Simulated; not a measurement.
# BiB (built on the sites of a database entry of InAs): vibrational entropy S against temperature, fitted and tested on a withheld row

The structure was built from a prototype and need not be the compound's stable phase.

System: BiB (built on the sites of a database entry of InAs), 1 B and 1 Bi in the cell, space group F-43m. Cell as run: a = 3.858, b = 3.858, c = 3.858 Å, angles 60.0, 60.0, 60.0°, 2 atoms. From the study “BiB (built on the sites of a database entry of InAs): phonons and vibrational spectra”.

Method: DFT PBEsol, scalar-relativistic, plane waves, PAW. Settings shared by all rows: cutoff 420 eV, 12×12×12 k-mesh, 4×4×4 q-mesh, fixed occupations. The program's warnings: phonon interpolation lacks quadrupole term. Without the field, the optical modes at Γ form one degenerate level at 530 cm⁻¹. With the macroscopic field of the longitudinal modes the top of the zone-centre spectrum lies at 539 cm⁻¹, against 530 cm⁻¹ without it. The tensors are the static, non-resonant ones, while 532 nm light (2.33 eV) lies above the computed gap.

Harmonic thermodynamic functions per atom, from the density of states. Interpolated from a 4×4×4 q mesh.

Computed values, one withheld:

```csv
temperature (K),vibrational entropy S (J/mol-atom/K)
0,0.00
50,3.82
100,10.07
200,19.34
300,26.69
400,32.68
500,37.65
600,41.86
700,?
800,48.69
900,51.54
1000,54.10
```

**Question.** What vibrational entropy S should the row at temperature = 700 K hold? Fit a suitable law to the other rows.

**Law.** At high temperature the harmonic entropy is S = 3R [ln(T/θ₀) + 1] + b/T², with kθ₀ the geometric mean of ħω, so S − 3R ln T is a straight line in 1/T² (3R = 24.943 J/(mol K), T in K). Only rows from 300 K up are used. In symbols, S − 3R ln T = c0 + c1 (10⁴/T²), with vibrational entropy S in J/mol-atom/K.

**Fit.** Least squares on 7 rows: the means are 0.0399084 for 10⁴/T² and -117.4 for S − 3R ln T; the sums about the means are Sxx = 0.00797109 and Sxy = 0.20739. So c1 = Sxy/Sxx = 26.0178 and c0 = -117.4 − c1 × 0.0399084 = -118.438.

```csv
temperature (K),10⁴/T²,S − 3R ln T,computed,fit,computed − fit
300,0.11111,-115.5817,26.69,26.725,-0.035
400,0.0625,-116.7675,32.68,32.636,0.044
500,0.04,-117.3635,37.65,37.616,0.034
600,0.027778,-117.7012,41.86,41.846,0.014
800,0.015625,-118.0469,48.69,48.705,-0.015
900,0.012346,-118.1349,51.54,51.558,-0.018
1000,0.01,-118.2029,54.10,54.125,-0.025
```

The intercept is 3R (1 − ln θ₀), so θ₀ = exp(1 − c0/3R) = 314 K, or 218 cm⁻¹.

**Prediction.** At temperature = 700 K, 10⁴/T² = 0.020408, the fit gives S − 3R ln T = -117.9070, so the law predicts 45.499 J/mol-atom/K. The computed value is 45.50 J/mol-atom/K, within one unit of its last digit of the prediction. The row lies between fitted rows, so this is an interpolation.

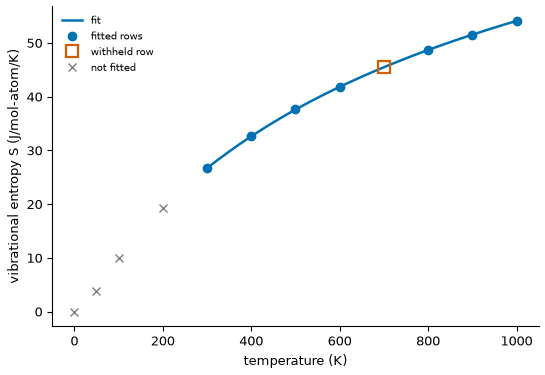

The rows, the fitted law and the withheld row.

Cost of the run (DFPT phonons, PBEsol, BiB, 2 atoms, k-mesh 12×12×12, cutoff 420 eV, q-mesh 4×4×4): 3 min of wall time on 4 threads of Arm Neoverse V2, shared host.

[Logs are printed without paths, hosts, clocks, repeated set-up lines and the standing remarks that a program may print on its own settings, such as how far it seeks lower states.]

[Hosts, paths, dates, database ids (printed as entryN), source tags and the programs' standing remarks are cut or masked in the printed files.]
